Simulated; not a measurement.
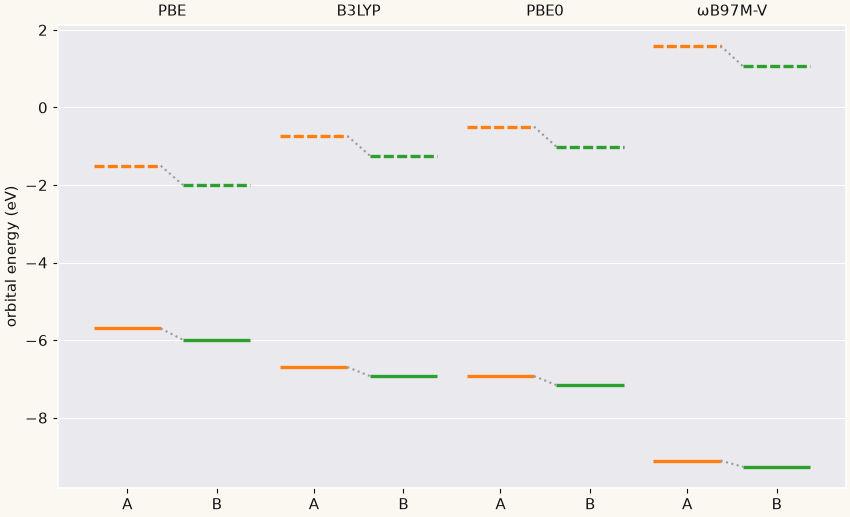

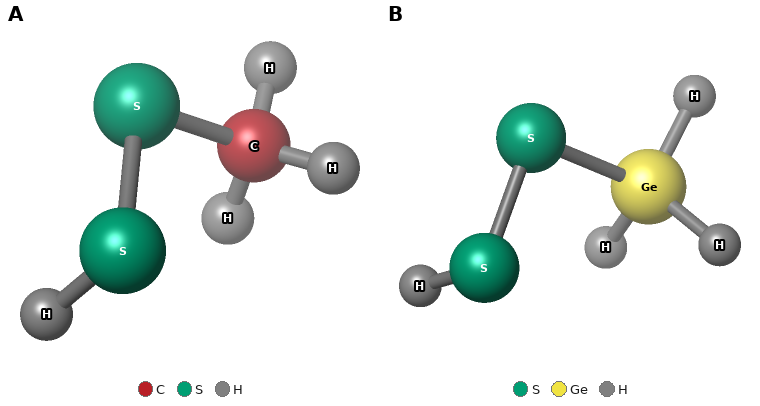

One change: A, CH₄S₂ (SMILES CSS), becomes B, GeH₄S₂ (SMILES S[S][GeH3]). CH₃ on S is replaced by GeH₃. HOMO (solid) and LUMO (dashed) computed in def2-TZVPP at PBE0-D4/def2-TZVP geometries, both minima by their frequencies, gas phase. Empty levels above zero depend strongly on the basis.

### What does the change do to HOMO and LUMO?

PBE: the HOMO falls by 0.29 eV, the LUMO falls by 0.50 eV, and the separation goes from 4.20 to 3.99 eV. B3LYP: the HOMO falls by 0.23 eV, the LUMO falls by 0.51 eV, and the separation goes from 5.96 to 5.69 eV. PBE0: the HOMO falls by 0.23 eV, the LUMO falls by 0.52 eV, and the separation goes from 6.43 to 6.15 eV. ωB97M-V: the HOMO falls by 0.16 eV, the LUMO falls by 0.53 eV, and the separation goes from 10.70 to 10.33 eV.

### Do the functionals agree on the effect?

They agree on the direction for both levels; the HOMO shift lies between −0.29 and −0.16 eV and the LUMO shift between −0.53 and −0.50 eV, while the separations themselves differ by up to 6.5 eV between functionals.
